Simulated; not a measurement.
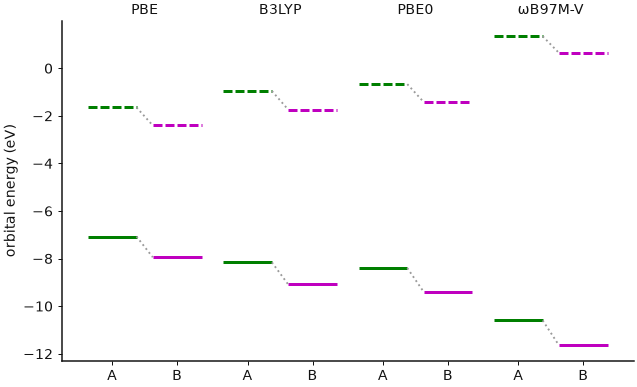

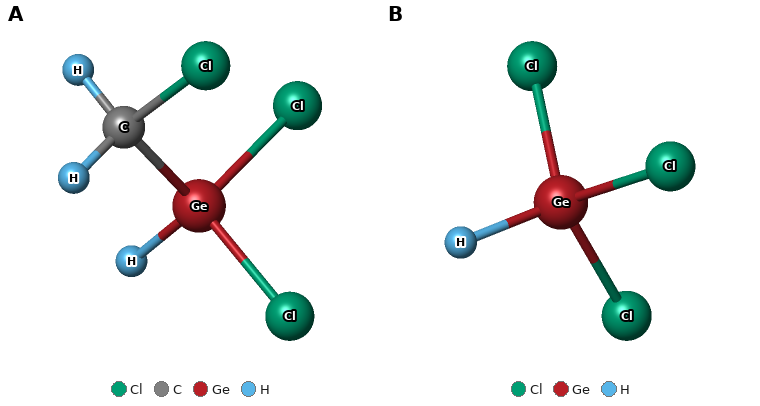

One change: A, CH₃Cl₃Ge (SMILES Cl[CH2][GeH]([Cl])[Cl]), becomes B, GeHCl₃ (SMILES [Cl][GeH]([Cl])[Cl]). CH₂Cl (bound through C) on Ge is replaced by Cl. HOMO (solid) and LUMO (dashed) computed in def2-TZVPP at PBE0-D4/def2-TZVP geometries, both minima by their frequencies, gas phase. Empty levels above zero depend strongly on the basis.

Q: What does the change do to HOMO and LUMO?

A: PBE: the HOMO falls by 0.87 eV, the LUMO falls by 0.76 eV, and the separation goes from 5.43 to 5.54 eV. B3LYP: the HOMO falls by 0.93 eV, the LUMO falls by 0.78 eV, and the separation goes from 7.20 to 7.35 eV. PBE0: the HOMO falls by 0.99 eV, the LUMO falls by 0.75 eV, and the separation goes from 7.73 to 7.98 eV. ωB97M-V: the HOMO falls by 1.05 eV, the LUMO falls by 0.70 eV, and the separation goes from 11.95 to 12.29 eV.

Q: Do the functionals agree on the effect?

A: They agree on the direction for both levels; the HOMO shift lies between −1.05 and −0.87 eV and the LUMO shift between −0.78 and −0.70 eV, while the separations themselves differ by up to 6.8 eV between functionals.

Caveats: one conformer of each flexible molecule.
